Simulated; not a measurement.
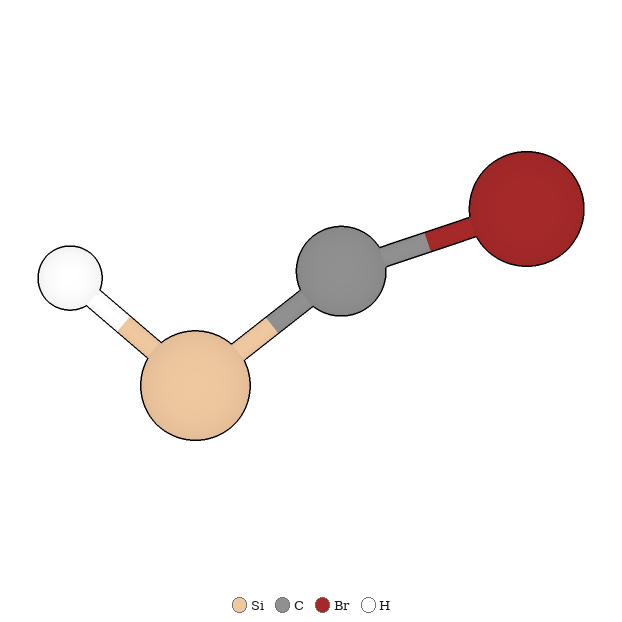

Computed geometry: PBE-D4/def2-SVP optimisation. No frequency run is at hand to confirm it as a minimum. Method: RKS PBE-D4/def2-SVP.

Q: Give the dipole moment at this level.

A: 0.58 D.

Run time: a run of the calculation behind this (4 atoms in its input) took 16 s of wall time on 2 threads of Intel Xeon Platinum 8259CL. The host was shared with other jobs. The program was a development build.
